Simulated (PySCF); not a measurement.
# C₅H₉O radical: open-shell or spin-flip excitations

Wanted: open-shell or spin-flip excitations for C₅H₉O radical (`[O]C1CCCC1`).

Computed with PySCF 2.14.0 and routines of our own; the level stands in each step. Atoms count from 0.

## Step 1: The starting structure

15 atoms, charge 0, multiplicity 2; geometry from: GFN2-xTB.

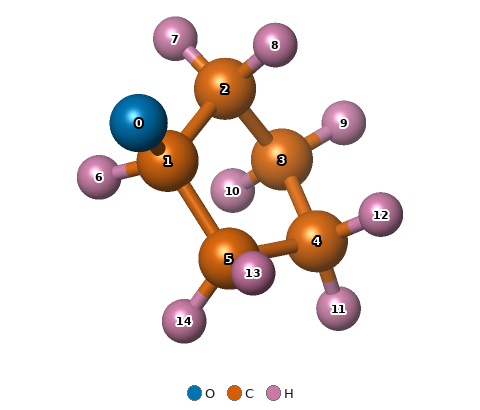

The starting geometry (oxygen blue, carbon orange, hydrogen pink).

## Step 2: Open-shell or spin-flip excitations: unrestricted TDA B3LYP/def2-SVPD

What the job is given:

```
{"job": {"kind": "uabs", "xc": "B3LYP", "basis": "def2-SVPD", "nstates": 10, "tda": true}, "charge": 0, "multiplicity": 2}
O      1.520300    -1.820430    -0.683486
C      0.850465    -0.962937     0.027732
C      1.136272     0.561172    -0.261926
C     -0.107792     1.251912     0.265130
C     -1.245255     0.313639    -0.149116
C     -0.700203    -1.096932     0.080687
H      1.211638    -1.058485     1.083789
H      2.062633     0.901919     0.193100
H      1.216177     0.661638    -1.344476
H     -0.228020     2.250860    -0.152843
H     -0.062729     1.333894     1.352862
H     -2.158292     0.500679     0.414263
H     -1.460719     0.458332    -1.208496
H     -1.022017    -1.798622    -0.686833
H     -1.016872    -1.488649     1.047701
```

Level: unrestricted TDA B3LYP/def2-SVPD, vertical, gas phase, core orbitals frozen in the response.

Command:

```
OMP_NUM_THREADS=1 python excited_run.py task.json out
```

The driver reads the jobs from task.json and runs them one after another.

What it wrote:

```text
coarse grid: 12096 points
cycle   1  E = -270.7111450845  dE =  6.932e-01  |g| = 5.331e-01  |ddm| = 4.139e+00
cycle   2  E = -270.3412994204  dE =  3.698e-01  |g| = 1.094e+00  |ddm| = 3.048e+00
cycle   3  E = -270.8542038074  dE = -5.129e-01  |g| = 1.091e-01  |ddm| = 2.565e+00
cycle   4  E = -270.8574370321  dE = -3.233e-03  |g| = 9.981e-02  |ddm| = 2.401e-01
cycle   5  E = -270.8621287370  dE = -4.692e-03  |g| = 2.098e-02  |ddm| = 1.577e-01
cycle   6  E = -270.8623813736  dE = -2.526e-04  |g| = 8.429e-03  |ddm| = 5.230e-02
cycle   7  E = -270.8624188780  dE = -3.750e-05  |g| = 2.626e-03  |ddm| = 2.433e-02
cycle   8  E = -270.8624225865  dE = -3.709e-06  |g| = 4.195e-04  |ddm| = 5.899e-03
final grid: 115600 points
cycle   9  E = -270.9212947309  dE = -5.292e-05  |g| = 3.824e-03  |ddm| = 1.086e-01
cycle  10  E = -270.9212863589  dE =  8.372e-06  |g| = 5.733e-03  |ddm| = 1.280e-02
cycle  11  E = -270.9213022638  dE = -1.590e-05  |g| = 7.770e-04  |ddm| = 7.829e-03
cycle  12  E = -270.9213025438  dE = -2.801e-07  |g| = 2.062e-04  |ddm| = 1.289e-03
cycle  13  E = -270.9213026203  dE = -7.641e-08  |g| = 1.002e-04  |ddm| = 7.411e-04
cycle  14  E = -270.9213026845  dE = -6.428e-08  |g| = 8.888e-05  |ddm| = 6.815e-04
cycle  15  E = -270.9213027886  dE = -1.041e-07  |g| = 8.015e-05  |ddm| = 1.182e-03
cycle  16  E = -270.9213029789  dE = -1.903e-07  |g| = 6.109e-05  |ddm| = 2.648e-03
cycle  17  E = -270.9213031738  dE = -1.949e-07  |g| = 2.569e-05  |ddm| = 4.844e-03
cycle  18  E = -270.9213031963  dE = -2.246e-08  |g| = 1.016e-05  |ddm| = 1.896e-03
cycle  19  E = -270.9213031971  dE = -8.395e-10  |g| = 4.357e-06  |ddm| = 3.689e-04
converged SCF energy = -270.9213031971

Static polarisability (au): isotropic 64.521, principal 55.517 65.231 72.816

<S^2> of the reference = 0.7549 (exact 0.7500)

Excitations
state   eV       nm        f      <S^2>   main configurations
  1   0.3930   3154.8   0.00026   0.758   Hb->Lb 0.96
  2   4.2156    294.1   0.00806   0.769   H-1b->Lb 0.76, H-5b->Lb 0.14
  3   4.3644    284.1   0.00084   0.771   H-2b->Lb 0.58, H-5b->Lb 0.17, H-1b->Lb 0.17
  4   4.6090    269.0   0.00656   0.769   H-2b->Lb 0.31, H-5b->Lb 0.26, H-3b->Lb 0.22, H-4b->Lb 0.11
  5   4.6341    267.5   0.02767   0.770   H-3b->Lb 0.73, H-5b->Lb 0.14
  6   4.6850    264.6   0.00682   0.773   H-4b->Lb 0.82, H-5b->Lb 0.10
  7   5.1920    238.8   0.00969   0.779   H-6b->Lb 0.92
  8   6.3139    196.4   0.00283   1.992   Hb->L+1b 0.91
  9   6.4978    190.8   0.05339   0.793   H-8b->Lb 0.75, H-5b->Lb 0.14
 10   6.6962    185.2   0.00348   1.464   Ha->La 0.88
```

It took 57 s on 1 thread of Arm Neoverse V1, shared host; peak memory 0.64 GiB.

Key values:

```tsv
quantity	value
⟨S²⟩	0.755
```

Löwdin spin populations:

O0 0.74; C1 0.07; C2 0.07; C3 0.01; C4 0.00; C5 0.01; H6 0.10; H7 0.00; H8 0.00; H9 0.00; H10 0.00; H11 0.00; H12 0.00; H13 0.00; H14 0.00

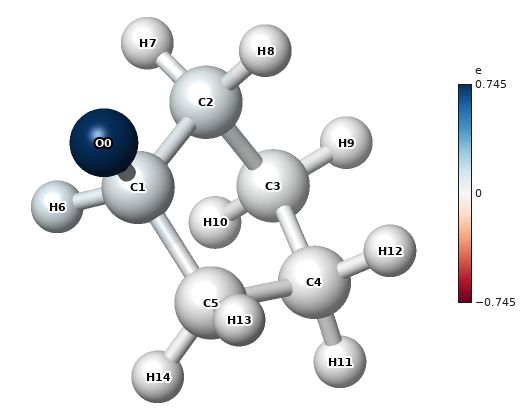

Löwdin spin populations, as colours on the atoms.

With diffuse functions Löwdin's scheme smears the spin, so small populations can have the wrong sign.

## Step 3: Open-shell or spin-flip excitations: PW91/cc-pVDZ-PP

Settings changed since step 2:

```diff
@@ -1,2 +1,2 @@
-{"job": {"kind": "uabs", "xc": "B3LYP", "basis": "def2-SVPD", "nstates": 10, "tda": true}, "charge": 0, "multiplicity": 2}
+{"job": {"kind": "uabs", "xc": "PW91", "basis": "cc-pVDZ-PP", "nstates": 10, "tda": true, "max_iter": 3, "scf": {"max_cycle": 85}}, "charge": 0, "multiplicity": 2}
 O      1.520300    -1.820430    -0.683486
```

Method: PW91/cc-pVDZ-PP.

What it wrote:

```text
KeyError: 'Element o (Z=8) not found in basis cc-pVDZ-PP version 0'
```

Wall time 0.02 s (1 thread of Arm Neoverse V1, shared host).

Diagnosis: The basis cc-pVDZ-PP has no functions for an element of the molecule, so the input was refused before any integral. Cure: choose a basis that covers all elements.

## Step 4: Outcome

```
                                                                                        quantity                               value
lowest and brightest state of nearly pure spin, of 10 (step 2, unrestricted TDA B3LYP/def2-SVPD)         0.39 eV; 6.50 eV, f = 0.053
                                                                                            runs  1 failed, 0 ended on unsound input
```

What this shows: States whose ⟨S²⟩ lies well above the reference's are mixtures of spin states, an artefact of the unrestricted response, and are left out of the summary.
